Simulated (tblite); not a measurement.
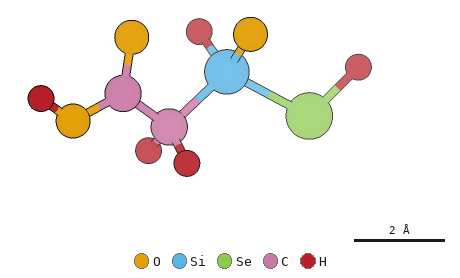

This is the input geometry for a relaxation of C2H5O3SeSi (multiplicity 2). Style: ball-and-stick. Shown at a tilt.

The calculation used tblite 0.8.0, GFN2-xTB geometry optimisation, gas phase.

```xyz
12

O     1.2844    1.2816    1.2944
Si    1.1520    0.1980   -0.0397
Se    2.9649   -1.2135    0.0329
C    -0.4667   -0.7003    0.1092
C    -1.5205    0.3304    0.2263
O    -1.1180    1.5418    0.1824
O    -2.8537    0.0030    0.3380
H     1.1449    0.9075   -1.3165
H     4.2025   -0.3084    0.2635
H    -0.5307   -1.3737    1.0089
H    -0.6721   -1.3659   -0.7740
H    -3.5858    0.6989    0.4132
```

What does the optimiser find from here?

After 139 geometry steps the energy has fallen by 214.4 kJ/mol. Se3 moves most after the best rigid fit: 2.48 Å. Largest moves by element: Se 2.48 Å, O 1.54 Å, H 0.99 Å, Si 0.70 Å, C 0.57 Å. Among the contacts that change: Si2–Se3 2.299 → 4.687 Å, Si2–O6 2.647 → 2.333 Å, O1–Si2 1.724 → 1.512 Å, Se3–H9 1.550 → 1.438 Å. Bonds break, among them: Si2–Se3 (2.30 → 4.69 Å). Among the angles between lasting bonds that change: O1–Si2–H8 111.8° → 128.9°, Si2–C4–C5 106.9° → 94.0°, O1–Si2–C4 108.0° → 120.4°.

Step by step:

| step | E − E(0), kJ/mol |
| --- | --- |
| 0 | 0.00 |
| 1 | -105.48 |
| 2 | -105.54 |
| 3 | -138.00 |
| 4 | -151.03 |
| 5 | -165.62 |
| 6 | -179.30 |
| 7 | -183.75 |
| 8 | -186.78 |
| 9 | -188.49 |
| 10 | -190.11 |
| 17 | -197.74 |
| 24 | -200.30 |
| 30 | -200.86 |
| 37 | -201.49 |
| 44 | -202.61 |
| 51 | -204.12 |
| 58 | -204.66 |
| 64 | -205.32 |
| 71 | -206.77 |
| 78 | -208.24 |
| 85 | -209.62 |
| 91 | -211.00 |
| 98 | -212.09 |
| 105 | -212.46 |
| 112 | -212.97 |
| 119 | -214.06 |
| 125 | -214.26 |
| 132 | -214.31 |
| 139 | -214.39 |

The structure at the end:

```xyz
12

O     1.8738    0.1839    0.3875
Si    0.7295    0.2254   -0.5996
Se    4.9009   -0.5030    1.4084
C    -0.8619   -0.7944   -0.2836
C    -1.6114    0.3557    0.2735
O    -1.0563    1.4437    0.2775
O    -2.8274    0.1665    0.7343
H     0.6547    0.9003   -1.8790
H     3.5632   -0.1585    1.0086
H    -0.7680   -1.5850    0.4603
H    -1.3864   -1.2219   -1.1375
H    -3.2095    0.9868    1.0881
```

After the run, drawn alike:

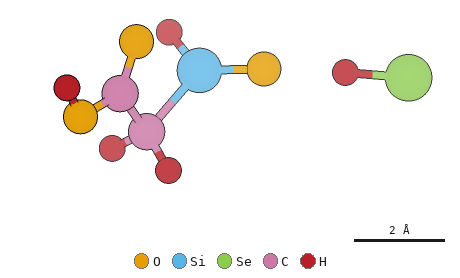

Time and hardware: the GFN2-xTB geometry optimisation behind this (12 atoms in its input) took 0.97 s on one thread of Arm Neoverse V1, with a peak memory of 0.18 GiB. The host was shared with other jobs, which can slow a run.
